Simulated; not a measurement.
# ScTa: one candidate structure

Where does ScTa go from the start given, random cell with space group Cmcm (No. 63)?

Program: an electronic-structure code. Level of theory: DFT PBE, scalar-relativistic, plane waves, PAW. These are calculated values, not measurements.

1 further run of the same task is left out (it didn't finish).

### Step 1. Starting point

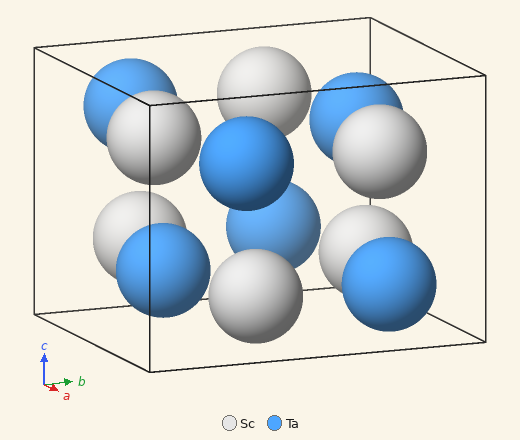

The starting structure, seen slightly off an axis (scandium white, tantalum blue). The cell drawn here is the conventional one.

As a file:

```
CELL_PARAMETERS angstrom
2.69506 -3.31109 0.00000
2.69506 3.31109 0.00000
0.00000 0.00000 4.95327
ATOMIC_POSITIONS crystal
Sc 0.68452 0.31548 0.25000
Sc 0.31548 0.68452 0.75000
Ta 0.28800 0.71200 0.25000
Ta 0.71200 0.28800 0.75000
```

### Step 2. Rough relaxation on the coarse mesh

input.yaml

```yaml
crystal:
  lattice:
    - [2.695060401, -3.3110942881, 0.0]
    - [2.695060401, 3.3110942881, 0.0]
    - [0.0, 0.0, 4.9532736434]
  atoms:
    - { symbol: Sc, position: [0.6845231329, 0.3154768671, 0.25] }
    - { symbol: Sc, position: [0.3154768671, 0.6845231329, 0.75] }
    - { symbol: Ta, position: [0.2880037859, 0.7119962141, 0.25] }
    - { symbol: Ta, position: [0.7119962141, 0.2880037859, 0.75] }
basis:
  ecutwfc: 420
kpoints:
  mp_grid: { grid: [4, 4, 4] }
hamiltonian:
  xc: pbe
scf:
  occupations: { method: gaussian, width: 0.1 }
  lower_state_search: "off"
output:
  forces: true
  stress: true
  eigenvalues: true
relax:
  adjacent_minimum: "off"
  f_tol: 0.04
  max_steps: 70
  cell: { stress_tol: 0.4 }
```

Run with:

```
$ dft run input.yaml --threads 1 --pin off --max-ram 2560MiB --backend cpu --events-out ev --progress --plain --runs-dir out
```

The program printed:

```text
Warning: RAYON_NUM_THREADS=1 ignored (pool sized by the plan → 1); use --threads N
Engine: dft, aarch64-unknown-linux-gnu
Pseudopotentials: kind: paw
Pseudopotential: Sc, paw, valence charge 11, recommended cutoff 420 eV (normal), Sc.paw
Pseudopotential: Ta, paw, valence charge 13, recommended cutoff 420 eV (normal), Ta.paw
Functional definition: PBE
  parameter kappa = 0.804
  parameter beta = 0.06672455060314922
  exchange = pbe_x(kappa = kappa, mu = beta*pi^2/3)
  correlation = pbe_c(beta = beta)
Crystal: 4 atoms, lattice volume = 88.402 Å³
Basis set: ecut = 420 eV, 1691 PW (Γ), exchange–correlation on 60×60×72 points (8 copies of the dense FFT grid, shifted against one another)
Bands: 29, of which v1, the nominal top of the filled ones, is band 24 counted from 1 (23 counted from 0)
Symmetry: 8 space group operations
Space group: Cmcm (ITA 63), of the structure as read, at distance tolerance 4.5e-5 Å
k-points: 21 of 64
Non-local potential: Sc, projectors of the file, l = 0: 3, l = 1: 2, l = 2: 3, l = 3: 1
Non-local potential: Ta, projectors of the file, l = 0: 3, l = 1: 2, l = 2: 2, l = 3: 1
PAW form: soft (Blöchl's): semilocal exchange-correlation on the pseudo side does not see the compensation charge
PAW one-centre angular grid: Sc, 590 points (default); XC on 64 Gauss nodes
PAW one-centre angular grid: Ta, 590 points (default); XC on 64 Gauss nodes
Initial density: superposition of atomic densities (neutral atoms: chi_scale 0, normalization atom), corrected by the library's trained network
Initial wavefunctions: pseudopotential atomic-orbital guess
Functional: x = pbe(κ = 0.804, μ = 0.2195149727645171), c = pbe(β = 0.06672455060314922)
SCF iter   1: F=—  HF=-24128.289175 eV  |F-HF|=—  |Δ(HF+E_count)|=         —  Δρ=6.91e-3  dr2=4.19e-2  ethr=1.77e-3  ⟨swp⟩=4.7  Hψ=2515  notcnv=0
preconditioner: auto → Kerker (q_TF=auto, 2.464 Å⁻¹)  [metal: Δε(μ)=0.066 eV  Ē_g=2.549 eV  σ=0.100 eV  W_gap=0.33  n_scr=22 (ndim 8)  ℏωp=15.8 eV  f_vac=0.000  D(μ)=6.05/eV (n_scr^D=68)]
SCF iter   2: F=—  HF=-24128.284571 eV  |F-HF|=—  |Δ(HF+E_count)|=   4.60e-3  Δρ=4.14e-3  dr2=1.76e-2  ethr=8.73e-5  ⟨swp⟩=1.0  Hψ=777  notcnv=0
SCF iter   3: F=—  HF=-24128.281803 eV  |F-HF|=—  |Δ(HF+E_count)|=   2.77e-3  Δρ=6.30e-4  dr2=7.01e-4  ethr=3.66e-5  ⟨swp⟩=2.0  Hψ=749  notcnv=0
SCF iter   4: F=—  HF=-24128.281675 eV  |F-HF|=—  |Δ(HF+E_count)|=   1.28e-4  Δρ=2.35e-4  dr2=8.06e-5  ethr=1.46e-6  ⟨swp⟩=2.0  Hψ=760  notcnv=0
SCF iter   5: F=—  HF=-24128.281695 eV  |F-HF|=—  |Δ(HF+E_count)|=   2.01e-5  Δρ=7.62e-5  dr2=7.16e-6  ethr=1.68e-7  ⟨swp⟩=2.0  Hψ=752  notcnv=0
SCF iter   6: F=—  HF=-24128.281696 eV  |F-HF|=—  |Δ(HF+E_count)|=   6.72e-7  Δρ=2.11e-5  dr2=4.04e-7  ethr=1.49e-8  ⟨swp⟩=2.0  Hψ=772  notcnv=0
SCF iter   7: F=-24128.281696 eV  HF=-24128.281696 eV  |F-HF|=7.74e-9  |Δ(HF+E_count)|=   7.81e-8  Δρ=5.52e-6  dr2=1.97e-8  ethr=2.08e-10  ⟨swp⟩=6.9  Hψ=2451  notcnv=0
SCF 1 converged in 7 iterations: F = -24128.281696 eV  dr2 = 1.97e-8
relax step   1: F+E_penalty+E_count = -24128.28169605 eV  Δ(F+E_penalty+E_count) = +0.000e0 eV  max|allowed force component| = 2.196e0 eV/Å  Δτ_max = 0.0000 Å  P = +12.754 GPa  Ω = 88.402 Å³  (7 SCF iters, dr2 threshold 1.00e-7 eV, accepted)
Crystal: 4 atoms, lattice volume = 93.859 Å³
Basis set: ecut = 420 eV, 1839 PW (Γ), exchange–correlation on 60×60×72 points (8 copies of the dense FFT grid, shifted against one another)
Initial density: handed on by an earlier stage of this run
Initial wavefunctions: those handed on with the density
iter 1 solved again at ethr=1.70e-3 eV; its pass at ethr=3.10e-3 eV (dr2=8.14e-1 eV) is discarded
SCF iter   1: F=—  HF=-24129.878380 eV  |F-HF|=—  |Δ(HF+E_count)|=         —  Δρ=2.05e-2  dr2=8.16e-1  ethr=1.70e-3  ⟨swp⟩=1.0  Hψ=3698  notcnv=0
preconditioner: auto → Kerker (q_TF=auto, 2.440 Å⁻¹)  [metal: Δε(μ)=0.042 eV  Ē_g=2.472 eV  σ=0.100 eV  W_gap=0.23  n_scr=24 (ndim 8)  ℏωp=15.3 eV  f_vac=0.000  D(μ)=5.37/eV (n_scr^D=56)]
SCF iter   2: F=—  HF=-24129.740701 eV  |F-HF|=—  |Δ(HF+E_count)|=   1.38e-1  Δρ=1.10e-2  dr2=2.60e-1  ethr=1.70e-3  ⟨swp⟩=2.0  Hψ=719  notcnv=0
SCF iter   3: F=—  HF=-24129.672805 eV  |F-HF|=—  |Δ(HF+E_count)|=   6.79e-2  Δρ=1.96e-3  dr2=8.31e-3  ethr=5.42e-4  ⟨swp⟩=2.0  Hψ=878  notcnv=0
SCF iter   4: F=—  HF=-24129.670843 eV  |F-HF|=—  |Δ(HF+E_count)|=   1.96e-3  Δρ=6.33e-4  dr2=5.36e-4  ethr=1.73e-5  ⟨swp⟩=2.0  Hψ=790  notcnv=0
SCF iter   5: F=—  HF=-24129.670780 eV  |F-HF|=—  |Δ(HF+E_count)|=   6.28e-5  Δρ=1.52e-4  dr2=2.79e-5  ethr=1.12e-6  ⟨swp⟩=2.0  Hψ=765  notcnv=0
SCF iter   6: F=—  HF=-24129.670831 eV  |F-HF|=—  |Δ(HF+E_count)|=   5.13e-5  Δρ=3.53e-5  dr2=1.13e-6  ethr=5.82e-8  ⟨swp⟩=3.0  Hψ=1119  notcnv=0
SCF iter   7: F=-24129.670832 eV  HF=-24129.670832 eV  |F-HF|=4.50e-9  |Δ(HF+E_count)|=   7.95e-8  Δρ=9.66e-6  dr2=7.10e-8  ethr=8.33e-10  ⟨swp⟩=6.1  Hψ=2590  notcnv=0
SCF 2 converged in 7 iterations: F = -24129.670832 eV  dr2 = 7.10e-8
relax step   2: F+E_penalty+E_count = -24129.67083154 eV  Δ(F+E_penalty+E_count) = -1.389e0 eV  max|allowed force component| = 7.117e-1 eV/Å  Δτ_max = 0.1804 Å  P = +2.176 GPa  Ω = 93.859 Å³  energy of the carried Pulay correction = -1.266e-3 eV  (7 SCF iters, dr2 threshold 4.00e-7 eV, accepted)
Crystal: 4 atoms, lattice volume = 92.560 Å³
Basis set: ecut = 420 eV, 1811 PW (Γ), exchange–correlation on 60×60×72 points (8 copies of the dense FFT grid, shifted against one another)
iter 1 solved again at ethr=4.52e-4 eV; its pass at ethr=3.10e-3 eV (dr2=2.17e-1 eV) is discarded
SCF iter   1: F=—  HF=-24130.297975 eV  |F-HF|=—  |Δ(HF+E_count)|=         —  Δρ=1.17e-2  dr2=2.19e-1  ethr=4.52e-4  ⟨swp⟩=1.0  Hψ=3722  notcnv=0
preconditioner: auto → Kerker (q_TF=auto, 2.445 Å⁻¹)  [metal: Δε(μ)=0.032 eV  Ē_g=2.497 eV  σ=0.100 eV  W_gap=0.18  n_scr=24 (ndim 8)  ℏωp=15.4 eV  f_vac=0.000  D(μ)=6.49/eV (n_scr^D=74)]
SCF iter   2: F=—  HF=-24130.262477 eV  |F-HF|=—  |Δ(HF+E_count)|=   3.55e-2  Δρ=6.55e-3  dr2=7.60e-2  ethr=4.52e-4  ⟨swp⟩=1.1  Hψ=611  notcnv=0
SCF iter   3: F=—  HF=-24130.242908 eV  |F-HF|=—  |Δ(HF+E_count)|=   1.96e-2  Δρ=8.98e-4  dr2=1.39e-3  ethr=1.58e-4  ⟨swp⟩=2.0  Hψ=778  notcnv=0
SCF iter   4: F=—  HF=-24130.242617 eV  |F-HF|=—  |Δ(HF+E_count)|=   2.92e-4  Δρ=3.26e-4  dr2=9.96e-5  ethr=2.90e-6  ⟨swp⟩=2.0  Hψ=774  notcnv=0
SCF iter   5: F=—  HF=-24130.242619 eV  |F-HF|=—  |Δ(HF+E_count)|=   2.48e-6  Δρ=6.21e-5  dr2=3.71e-6  ethr=2.08e-7  ⟨swp⟩=2.0  Hψ=744  notcnv=0
SCF iter   6: F=-24130.242619 eV  HF=-24130.242619 eV  |F-HF|=1.09e-8  |Δ(HF+E_count)|=   4.68e-7  Δρ=1.06e-5  dr2=6.53e-8  ethr=8.33e-10  ⟨swp⟩=7.3  Hψ=2869  notcnv=0
SCF 3 converged in 6 iterations: F = -24130.242619 eV  dr2 = 6.53e-8
relax step   3: F+E_penalty+E_count = -24130.24261949 eV  Δ(F+E_penalty+E_count) = -5.718e-1 eV  max|allowed force component| = 5.436e-1 eV/Å  Δτ_max = 0.0948 Å  P = -0.228 GPa  Ω = 92.560 Å³  energy of the carried Pulay correction = -9.715e-4 eV  (6 SCF iters, dr2 threshold 4.00e-7 eV, accepted)
[... from here on, the SCF cycles and remarks between the steps are left out ...]
relax step   4: F+E_penalty+E_count = -24130.53904341 eV  Δ(F+E_penalty+E_count) = -2.964e-1 eV  max|allowed force component| = 3.076e-1 eV/Å  Δτ_max = 0.0961 Å  P = +0.605 GPa  Ω = 89.442 Å³  energy of the carried Pulay correction = -2.472e-4 eV  (6 SCF iters, dr2 threshold 4.00e-7 eV, accepted)
relax step   5: F+E_penalty+E_count = -24130.73996066 eV  Δ(F+E_penalty+E_count) = -2.009e-1 eV  max|allowed force component| = 7.455e-1 eV/Å  Δτ_max = 0.1225 Å  P = +0.354 GPa  Ω = 88.834 Å³  energy of the carried Pulay correction = -1.032e-4 eV  (6 SCF iters, dr2 threshold 4.00e-7 eV, accepted)
relax step   6: F+E_penalty+E_count = -24131.16757477 eV  Δ(F+E_penalty+E_count) = -4.276e-1 eV  max|allowed force component| = 1.262e0 eV/Å  Δτ_max = 0.1945 Å  P = +0.359 GPa  Ω = 87.700 Å³  energy of the carried Pulay correction = +1.686e-4 eV  (6 SCF iters, dr2 threshold 4.00e-7 eV, accepted)
relax step   7: F+E_penalty+E_count = -24131.85485799 eV  Δ(F+E_penalty+E_count) = -6.873e-1 eV  max|allowed force component| = 1.598e0 eV/Å  Δτ_max = 0.2000 Å  P = -0.660 GPa  Ω = 87.728 Å³  energy of the carried Pulay correction = +1.618e-4 eV  (6 SCF iters, dr2 threshold 4.00e-7 eV, accepted)
relax step   8: F+E_penalty+E_count = -24132.64369925 eV  Δ(F+E_penalty+E_count) = -7.888e-1 eV  max|allowed force component| = 1.435e0 eV/Å  Δτ_max = 0.1934 Å  P = -3.414 GPa  Ω = 89.095 Å³  energy of the carried Pulay correction = -1.650e-4 eV  (6 SCF iters, dr2 threshold 4.00e-7 eV, accepted)
relax step   9: F+E_penalty+E_count = -24133.28235823 eV  Δ(F+E_penalty+E_count) = -6.387e-1 eV  max|allowed force component| = 7.040e-1 eV/Å  Δτ_max = 0.1568 Å  P = -3.204 GPa  Ω = 88.485 Å³  energy of the carried Pulay correction = -1.978e-5 eV  (6 SCF iters, dr2 threshold 4.00e-7 eV, accepted)
relax step  10: F+E_penalty+E_count = -24133.39827376 eV  Δ(F+E_penalty+E_count) = -1.159e-1 eV  max|allowed force component| = 2.860e-1 eV/Å  Δτ_max = 0.1496 Å  P = +0.253 GPa  Ω = 85.898 Å³  energy of the carried Pulay correction = +6.075e-4 eV  (6 SCF iters, dr2 threshold 4.00e-7 eV, accepted)
relax step  11: F+E_penalty+E_count = -24133.41243494 eV  Δ(F+E_penalty+E_count) = -1.416e-2 eV  max|allowed force component| = 1.244e-1 eV/Å  Δτ_max = 0.0479 Å  P = +0.355 GPa  Ω = 85.851 Å³  energy of the carried Pulay correction = +6.191e-4 eV  (6 SCF iters, dr2 threshold 4.00e-7 eV, accepted)
relax step  12: F+E_penalty+E_count = -24133.41488972 eV  Δ(F+E_penalty+E_count) = -2.455e-3 eV  max|allowed force component| = 6.666e-2 eV/Å  Δτ_max = 0.0156 Å  P = -0.015 GPa  Ω = 85.983 Å³  energy of the carried Pulay correction = +5.865e-4 eV  (6 SCF iters, dr2 threshold 4.00e-7 eV, accepted)
relax step  13: F+E_penalty+E_count = -24133.41618278 eV  Δ(F+E_penalty+E_count) = -1.293e-3 eV  max|allowed force component| = 4.805e-2 eV/Å  Δτ_max = 0.0104 Å  P = -0.105 GPa  Ω = 86.018 Å³  energy of the carried Pulay correction = +5.780e-4 eV  (6 SCF iters, dr2 threshold 2.78e-7 eV, accepted)
relax step  14: F+E_penalty+E_count = -24133.41631577 eV  Δ(F+E_penalty+E_count) = -1.330e-4 eV  max|allowed force component| = 8.058e-2 eV/Å  Δτ_max = 0.0278 Å  P = -0.221 GPa  Ω = 85.832 Å³  energy of the carried Pulay correction = +6.237e-4 eV  (6 SCF iters, dr2 threshold 1.44e-7 eV, accepted)
relax step  15: F+E_penalty+E_count = -24133.41700986 eV  Δ(F+E_penalty+E_count) = -6.941e-4 eV  max|allowed force component| = 3.051e-2 eV/Å  Δτ_max = 0.0168 Å  P = +0.077 GPa  Ω = 85.748 Å³  energy of the carried Pulay correction = +6.445e-4 eV  (6 SCF iters, dr2 threshold 4.00e-7 eV, accepted)
Initial wavefunctions: pseudopotential atomic-orbital guess (no wavefunctions were taken with the density)
iter 1 solved again at ethr=5.98e-8 eV; its pass at ethr=3.10e-3 eV (dr2=2.87e-5 eV) is discarded
SCF iter   1: F=—  HF=-24133.417207 eV  |F-HF|=—  |Δ(HF+E_count)|=         —  Δρ=2.65e-4  dr2=2.51e-6  ethr=5.98e-8  ⟨swp⟩=3.6  Hψ=3976  notcnv=0
preconditioner: auto → Kerker (q_TF=auto, 2.477 Å⁻¹)  [metal: Δε(μ)=0.011 eV  Ē_g=2.939 eV  σ=0.100 eV  W_gap=0.06  n_scr=22 (ndim 8)  ℏωp=16.0 eV  f_vac=0.000  D(μ)=5.06/eV (n_scr^D=40)]
SCF iter   2: F=—  HF=-24133.417261 eV  |F-HF|=—  |Δ(HF+E_count)|=   5.34e-5  Δρ=1.35e-4  dr2=6.64e-7  ethr=5.23e-9  ⟨swp⟩=1.1  Hψ=627  notcnv=0
iter 3 did not close the SCF: its close was put off for the readings that it lacked (scf_convergence_deferred on its scf_iter line)
SCF iter   3: F=-24133.417297 eV  HF=-24133.417297 eV  |F-HF|=4.04e-9  |Δ(HF+E_count)|=   3.63e-5  Δρ=3.02e-6  dr2=1.72e-9  ethr=1.38e-9  ⟨swp⟩=3.0  Hψ=1100  notcnv=0
iter 4 did not close the SCF: its close was put off for the readings that it lacked (scf_convergence_deferred on its scf_iter line)
SCF iter   4: F=-24133.417297 eV  HF=-24133.417297 eV  |F-HF|=3.06e-10  |Δ(HF+E_count)|=   3.95e-9  Δρ=7.55e-7  dr2=2.12e-10  ethr=3.59e-12  ⟨swp⟩=2.2  Hψ=970  notcnv=0
iter 5 did not close the SCF: its close was put off for the readings that it lacked (scf_convergence_deferred on its scf_iter line)
SCF iter   5: F=-24133.417297 eV  HF=-24133.417297 eV  |F-HF|=1.09e-11  |Δ(HF+E_count)|=  3.20e-10  Δρ=1.20e-7  dr2=1.15e-11  ethr=1.00e-12  ⟨swp⟩=1.0  Hψ=609  notcnv=0
SCF iter   6: F=-24133.417297 eV  HF=-24133.417297 eV  |F-HF|=1.46e-11  |Δ(HF+E_count)|=  3.64e-12  Δρ=2.54e-8  dr2=6.66e-13  ethr=1.00e-12  ⟨swp⟩=2.3  Hψ=1451  notcnv=0
SCF 16 converged in 6 iterations: F = -24133.417297 eV  dr2 = 6.66e-13
relax step  16: F+E_penalty+E_count = -24133.41729690 eV  Δ(F+E_penalty+E_count) = -2.870e-4 eV  max|allowed force component| = 3.046e-2 eV/Å  Δτ_max = 0.0000 Å  P = +0.070 GPa  Ω = 85.748 Å³  stress off target by 1.41e-1 GPa  SCF on the basis re-selected at this cell (its energy is not comparable with the rows above)  (6 SCF iters)
basis re-selected at this cell: Δ(F+E_penalty+E_count) = -2.870e-4 eV, ΔP = -0.007 GPa vs the last step (what re-selecting the basis moved, of the pressure what is left beyond the Pulay correction that the steps carried, after the strain that the cell walked since its last selection, with what the two solves' SCF thresholds leave and, on support functions, any second-order correction that the steps lacked; it is no measure of the basis error at this ecutwfc). This SCF's stress stands 1.41e-1 GPa from its target on what of the cell is left free (relax.cell.stress_tol is 4.00e-1 GPa) and its largest allowed force component is 3.05e-2 eV/Å (relax.f_tol is 4.00e-2 eV/Å): within both
SCF converged after 6 iterations
Free energy (F): -24133.417297 eV
Harris-Foulkes:  -24133.417297 eV  (|F-HF|=1.46e-11)
Internal energy: -24133.392003 eV  (E = F + TS)
E sigma→0 (E₀):  -24133.404650 eV
Entropy (-TS):   -0.025294 eV (-6.323 meV/atom)
Fermi energy:    13.184776 eV
--- Per-component energies (eV) ---
  E_band       = -604.115354
  E_kinetic    = 1252.935965
  E_local      = -2997.947453  (includes V_loc(G=0)·N_el)
  E_nonlocal   = 198.480381
  E_hartree    = 1032.222847
  E_xc         = -643.707987
  E_vxc        = -664.029798  (∫ρ·V_xc dr)
  E_paw        = -18704.382602  (= ΣΔE_a)
  E_vpaw       = -458.000458  (= ΣTr[D̂ρ^β])
  E_aug_tail   = 0.000308  (compensation charges beyond the density's cutoff)
  E_ewald      = -4270.993463
  E_smearing   = -0.025294  (= −TS)
  E_closure    = -0.000000  (closes the sum)
  Σ components = -24133.417297   (vs F -24133.417297, Δ=0.00e0)
--- Forces (eV/Å), atoms counted from 1 ---
  atom   1  Sc    -0.00000000     0.01223697     0.00000000
  atom   2  Sc     0.00000000    -0.01223697    -0.00000000
  atom   3  Ta     0.00000000    -0.03046489    -0.00000000
  atom   4  Ta    -0.00000000     0.03046489     0.00000000
  max |Σ_I F_I| component: 6.94e-18 eV/Å
--- Stress (GPa, compression-positive) ---
       -0.027642       0.000000      -0.000000
        0.000000       0.097436      -0.000000
       -0.000000      -0.000000       0.141003
  P = ⅓ Tr σ = 0.0703 GPa (0.703 kbar)
--- Band table (eV; the first three rows and the last of 21) ---
  k-point 0: bands = ["-54.4671", "-54.4001", "-35.7834", "-35.7127", "-21.3154", "-21.0725", "-20.9918", "-20.9791", "-20.8882", "-20.5590", "-14.6987", "-14.4475", "-14.3910", "-14.3418", "-14.3281", "-14.3178", "6.7909", "10.2781", "11.0356", "11.2874", "11.6057", "12.5887", "12.8008", "13.3220", "13.5561", "13.7044", "13.7341", "14.0688", "14.5284"]
  k-point 1: bands = ["-54.4574", "-54.4099", "-35.7732", "-35.7232", "-21.2662", "-21.0589", "-21.0410", "-20.9928", "-20.8423", "-20.6055", "-14.6709", "-14.4951", "-14.3838", "-14.3490", "-14.3180", "-14.3099", "7.3157", "9.9621", "10.6637", "10.8593", "11.6368", "12.0071", "12.2263", "12.4860", "13.7351", "13.9169", "14.3013", "14.5654", "14.8492"]
  k-point 2: bands = ["-54.4337", "-54.4337", "-35.7484", "-35.7484", "-21.1535", "-21.1535", "-21.0259", "-21.0259", "-20.7242", "-20.7242", "-14.5929", "-14.5929", "-14.3664", "-14.3664", "-14.3049", "-14.3049", "8.6573", "8.6573", "10.4886", "10.4886", "11.3996", "11.3996", "12.3591", "12.3591", "13.6504", "13.6504", "15.1371", "15.1371", "16.0666"]
  k-point 20: bands = ["-54.4333", "-54.4333", "-35.7471", "-35.7471", "-21.1707", "-21.1707", "-21.0429", "-21.0429", "-20.7224", "-20.7224", "-14.5993", "-14.5993", "-14.3747", "-14.3747", "-14.3046", "-14.3046", "10.0554", "10.0554", "11.3116", "11.3116", "11.9049", "11.9049", "12.4241", "12.4241", "13.7364", "13.7364", "14.6059", "14.6059", "15.0061"]
--- Relaxed structure (15 steps of the walk, 15 accepted, 1 SCFs on fresh bases) ---
  F+E_penalty+E_count = -24133.41729690 eV   max|allowed force component| = 3.046e-2 eV/Å   (the final SCF, on the basis selected at the relaxed cell)
  cell:  # Å, volume = 85.7476 Å³
    - [2.8727794127301287, -2.9931086751763503, -2.4536154973916074e-33]
    - [2.8727794127301287, 2.9931086751763503, 3.268970076774919e-32]
    - [2.77855747117367e-32, 2.628654563287615e-32, 4.98617026566343]
  atoms:
    - { symbol: Sc, position: [0.6301233594181977, 0.36987664058180225, 0.25] }
    - { symbol: Sc, position: [0.36987664058180225, 0.6301233594181977, 0.75] }
    - { symbol: Ta, position: [0.10520457280089063, 0.8947954271991094, 0.25] }
    - { symbol: Ta, position: [0.8947954271991094, 0.10520457280089063, 0.75] }
```

Run time: 49 s. Hardware: 1 thread of Arm Neoverse V2, shared host; peak memory 0.37 GiB.

Step by step:

| step | energy from step 1 (eV/cell) | largest force component (eV/Å) | pressure (GPa) | volume (Å³) |
| --- | --- | --- | --- | --- |
| 1 | 0.0000 | 2.1956 | 12.75 | 88.40 |
| 2 | -1.3891 | 0.7117 | 2.18 | 93.86 |
| 3 | -1.9609 | 0.5436 | -0.23 | 92.56 |
| 4 | -2.2573 | 0.3076 | 0.60 | 89.44 |
| 5 | -2.4583 | 0.7455 | 0.35 | 88.83 |
| 6 | -2.8859 | 1.2624 | 0.36 | 87.70 |
| 7 | -3.5732 | 1.5979 | -0.66 | 87.73 |
| 8 | -4.3620 | 1.4350 | -3.41 | 89.09 |
| 9 | -5.0007 | 0.7040 | -3.20 | 88.48 |
| 10 | -5.1166 | 0.2860 | 0.25 | 85.90 |
| 11 | -5.1307 | 0.1244 | 0.35 | 85.85 |
| 12 | -5.1332 | 0.0667 | -0.01 | 85.98 |
| 13 | -5.1345 | 0.0481 | -0.11 | 86.02 |
| 14 | -5.1346 | 0.0806 | -0.22 | 85.83 |
| 15 | -5.1353 | 0.0305 | 0.08 | 85.75 |
| 16 | -5.1356 | 0.0305 | 0.07 | 85.75 |

Step 1 is the start. Step 16 repeats the geometry before it on a plane-wave basis chosen anew for that cell, so its energy need not be comparable with the rows above.

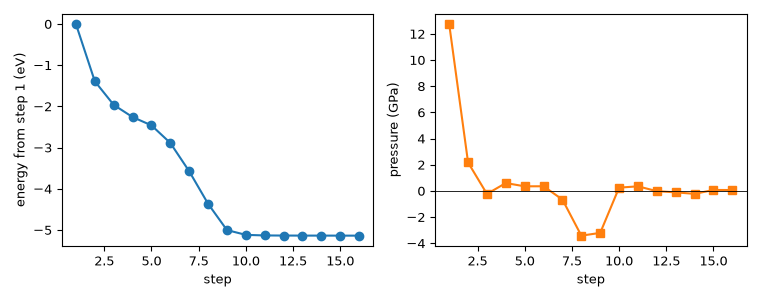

Energy and pressure along the relaxation.

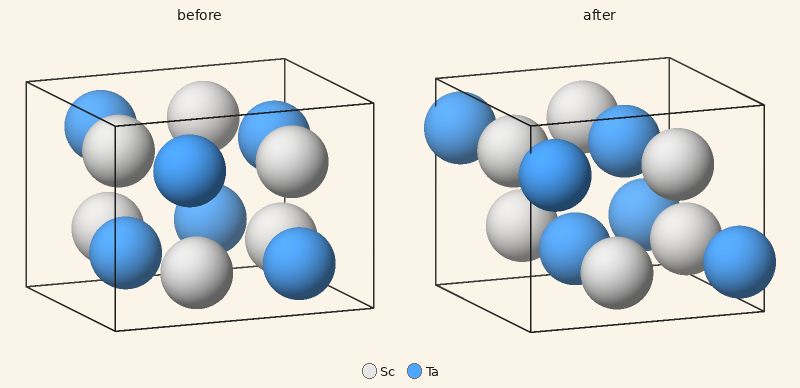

Before and after, at one scale.

Lengths and angles in the start's conventional setting:

|  | before | after | change |
| --- | --- | --- | --- |
| a (Å) | 5.390 | 5.746 | +6.6 % |
| b (Å) | 6.622 | 5.986 | -9.6 % |
| c (Å) | 4.953 | 4.986 | +0.7 % |
| volume (Å³/atom) | 22.10 | 21.44 | -3.0 % |
| shortest distance (Å) | 2.483 | 2.793 | +12.5 % |
| space group (0.01 Å) | Cmcm | Cmcm | same |

The run keeps the 8 symmetry operations of the start, so it could not have lowered the symmetry.

(Part 1 of 2 ends here.)
